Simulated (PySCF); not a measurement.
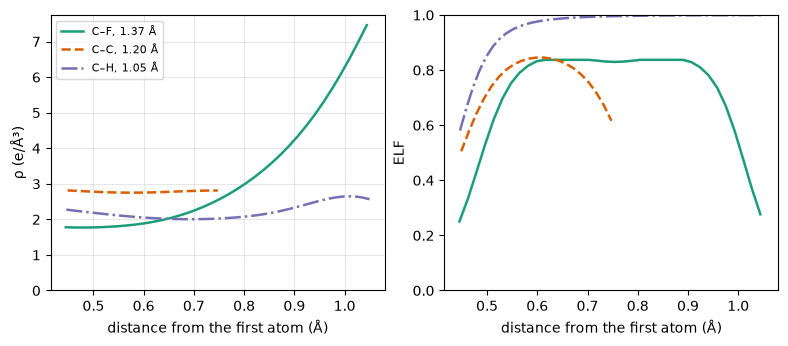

C$_{4}$H$_{4}$F$_{2}$ (SMILES C#CC(C)(F)F). Total electron density and ELF along straight lines between neighbouring atoms. The curves leave out the atomic cores.

Geometry: GFN2-xTB.

Theory: PBE0/pcSseg-1, SCF density, gas phase, non-relativistic (PySCF 2.14.0).

The calculation's input:

```
{"job": {"kind": "nmr", "xc": "PBE0", "basis": "pcSseg-1"}, "charge": 0, "multiplicity": 1}
C      2.275727     0.368822     0.303069
C      1.157639    -0.012493     0.115147
C     -0.196969    -0.493855    -0.133082
C     -1.244518     0.283839     0.647906
F     -0.280711    -1.825552     0.174284
F     -0.473711    -0.429912    -1.472642
H      3.251182     0.715121     0.477326
H     -1.203762     1.331618     0.362222
H     -2.229058    -0.119144     0.420055
H     -1.046938     0.186210     1.711951
```

Run with:

```sh
OMP_NUM_THREADS=1 python probes_run.py task.json out
```

What kind of bonding do the profiles show?

C–F (1.37 Å): ρ at the midpoint is about 2.2 e/Å³, with its minimum of 1.8 e/Å³ about 0.5 Å from C; the ELF peaks at about 0.85 between the atoms (a shared but strongly polarised pair).
C–C (1.20 Å): ρ is about 2.8 e/Å³ halfway; the ELF peaks at about 0.85 between the atoms; a multiple bond.
C–H (1.05 Å): the density is about 2.1 e/Å³ at the midpoint; the ELF climbs to about 1 towards the hydrogen, as it does in any bond to H; an ordinary covalent bond to hydrogen.

Run time: the PBE0/pcSseg-1 NMR shielding run behind this (10 atoms in its input) took 43 s of wall time on one thread of Intel Xeon at 2.5 GHz, with a peak memory of 0.55 GiB. The host was shared with other jobs.
